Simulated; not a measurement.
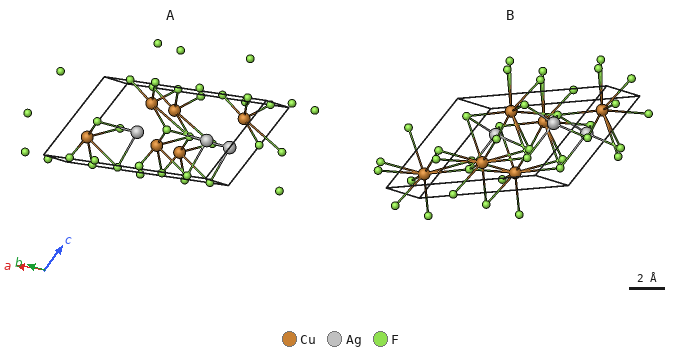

Two geometries of crystalline Cu2AgF3 (built on the Ca2ZnGa3-8 type type), drawn at one scale. One is the start of a relaxation, the other its converged end. Style: ball-and-stick. Shown: the conventional cell (2 times the calculation's cell), from a free direction. Lengths and directions refer to the drawn axes.

Method: DFT, PBEsol, plane waves, PAW. Set-up: plane-wave cutoff 420 eV; k-point mesh 6 × 6 × 4; occupations fermi dirac; smearing width 0.03 eV; no spin polarisation; cell and atoms relaxed; force threshold 0.01 eV/Å; at most 120 steps.

### Which of the two is the end point?

Structure A is the relaxed one. The energy falls by 851 meV per atom in 43 accepted moves (50 points after the start). Largest force component: 1.6 eV/Å at the start, 0.0011 eV/Å at the end. The pressure goes from −12.69 to 0.01 GPa. The line search rejected the trial steps at points 14, 17 of the run, counted from 0. At 5 points the geometry stayed and the basis and grid were re-selected for the new cell (energy shift of 11.6 meV per atom at most each time). An F atom moves most relative to the cell: 1.30 Å along +c. By element the largest moves are F 1.30 Å, Cu 0.93 Å, Ag 0.92 Å. The drawn cell changes as follows: a 9.726 → 10.790 Å (+10.9 %), b 4.110 → 2.839 Å (−30.9 %), c 6.747 → 5.818 Å (−13.8 %), β 133.6° → 121.1°; the volume changes by −21.9 %. Among the contacts that change: Cu–F 2.994 → 4.972 Å, Cu–F 2.970 → 4.345 Å, Cu–F 2.836 → 4.142 Å, Ag–Ag 4.110 → 2.839 Å. New near contacts form: Ag–F (3.51 → 2.41 Å). Near contacts open: Ag–F (2.37 → 3.19 Å), Ag–F (2.43 → 3.46 Å). The space group stays Cm (No. 8).

A run of the PBEsol relaxation behind this (6 atoms in its input) took 7.2 min on 2 threads of AMD EPYC 7R13 (Zen 3), with a peak memory of 0.65 GiB. Launch command: `dft run input.yaml --threads 2 --pin off --max-ram 29491MiB --backend cpu --events-out ev --progress --plain --runs-dir out`. The host was shared, and the program was a development build.
